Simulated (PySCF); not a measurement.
Frequency calculation of SiH6SO

System: SiH6SO.
Method: RKS PBE0-D4/def2-TZVP, density fitting (PySCF 2.14.0).

The geometry is a transition state. The reaction was set up to form Si1–O7 and S2–H6 and to break Si1–S2 and H6–O7 (atoms counted from 1 in the order of the input); sticks are drawn by distance alone. The geometry comes from this level: PBE0-D4/def2-TZVP.

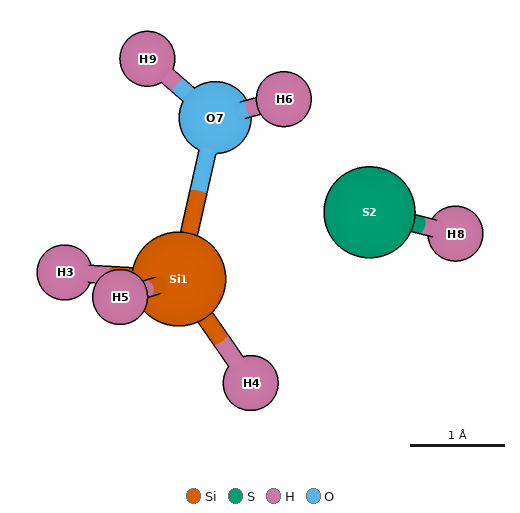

The structure as given in the input (ball-and-stick view, seen at a tilt; atoms are numbered from 1 in the order of the input). Bond lengths as drawn: H–O 0.97 to 1.05 Å, H–S 1.34 Å, H–Si 1.48 to 1.51 Å and O–Si 1.85 Å.

Input file:
```python
import json, numpy as np
from pyscf import gto, scf, dft, mp, cc
EV, BOHR = 27.211386245988, 0.529177210903
mol = gto.M(atom="""
Si 0.144602 0.851131 -0.113100
S 1.241171 -1.169480 0.903430
H -0.786393 1.698015 -0.951307
H -0.023098 1.442492 1.231904
H 1.428640 1.033354 -0.830613
H -0.255270 -1.338083 -0.223692
O -0.919533 -0.593719 -0.559844
H 0.462506 -1.274226 1.993195
H -1.292524 -0.649484 -1.449972
""", basis="def2-tzvp", charge=0, spin=0, max_memory=8670, verbose=0)
def mean_field(mol, dm=None):
    mf = dft.RKS(mol, xc="pbe0").density_fit()
    mf.conv_tol = 1e-9; mf.grids.level = 4
    mf.kernel(dm0=dm)
    if not mf.converged: mf = mf.newton().run(mf.mo_coeff, mf.mo_occ)
    assert mf.converged
    return mf
def d4(mol):
    from pyscf.dispersion.dftd4 import DFTD4Dispersion
    real = gto.M(atom=[(mol.atom_pure_symbol(i), mol.atom_coord(i)) for i in range(9)], unit='B', charge=mol.charge, spin=None, basis='def2-svp', verbose=0)
    r = DFTD4Dispersion(real, xc="pbe0", atm=True).get_dispersion(grad=True); return r["energy"], r["gradient"]
def energy_and_gradient(mol, dm=None):
    mf = mean_field(mol, dm); e, g = d4(mol)
    return mf, (mf.e_tot + e) * EV, (mf.nuc_grad_method().kernel()[:9] + g) * EV / BOHR
out = {}
from pyscf.hessian import thermo
mf = mean_field(mol); n = mol.natm; h = mf.Hessian().kernel(); x0 = mol.atom_coords()
for i in range(n):
    for a in range(3):
        g = []
        for s in (1, -1):
            x = x0.copy(); x[i, a] += s * 0.005; g.append(d4(mol.set_geom_(x, unit='B', inplace=False))[1])
        h[i, :, a, :] += (g[0] - g[1]) / 0.01
for i in range(n): h[i, i] -= h[i].sum(0)  # translational sum rule: the analytic Hessian lacks the grid's response
w = thermo.harmonic_analysis(mol, h, imaginary_freq=False)['freq_wavenumber']; r = w[w > 0] * 1.239842e-4; T = [298.15, 498.15, 698.15, 898.15]
print("Vibrations: " + " ".join(f"{a:.2f}" for a in w) + f" cm⁻¹, zero-point energy {r.sum() / 2:.6f} eV")
A = [r.sum() / 2 + 8.617333e-5 * t * np.log(1 - np.exp(-r / 8.617333e-5 / t)).sum() for t in T]
out.update(energy=(mf.e_tot + d4(mol)[0]) * EV, converged=True, hessian=(h.transpose(0, 2, 1, 3).reshape(3 * n, -1) * EV / BOHR**2).round(5).tolist(), temperatures=T, free_energy=A)
out['s2'] = mf.spin_square()[0]; out['nelec'] = mol.nelec
print(f"Total energy {out['energy']:.6f} eV, <S^2> {out['s2']:.4f}")
json.dump(out, open("out.json", "w"), default=float)
```

Run on 4 threads of Arm Neoverse V2, 23 GiB of memory available, shared host.

Launch command:
```bash
OMP_NUM_THREADS=4 python run.py
```

Log:
```
Vibrations: -259.61 261.31 317.50 344.33 410.31 433.36 501.57 640.08 731.35 802.30 840.33 988.58 1070.54 1077.16 1265.89 2069.30 2218.74 2257.28 2397.84 2709.16 3784.50 cm⁻¹, zero-point energy 1.557330 eV
Total energy -20849.641502 eV, <S^2> 0.0000
```

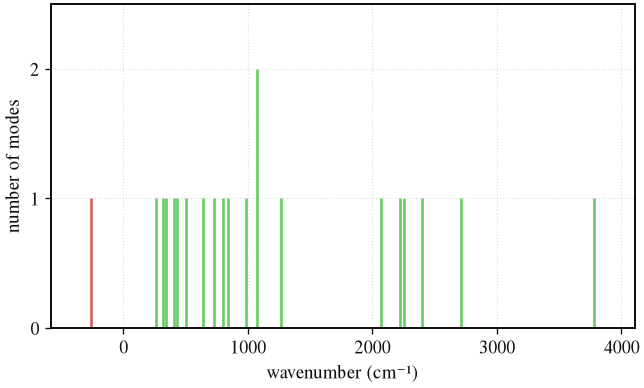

Harmonic vibrational wavenumbers from the force constants; neighbouring modes closer than 18 cm⁻¹ are counted in one stick, and imaginary ones are drawn at negative wavenumbers. 21 modes from 260i to 3784 cm⁻¹, 1 imaginary beyond 8i (260i cm⁻¹): a first-order saddle point, if the geometry is stationary.

Summary:

```json
{"quantity": "outcome", "value": "converged"}
{"quantity": "total energy", "value": "−20849.6415 eV"}
{"quantity": "wall time", "value": "2.6 min (CPU time 9.8 min)"}
{"quantity": "peak memory", "value": "1.9 GiB"}
```
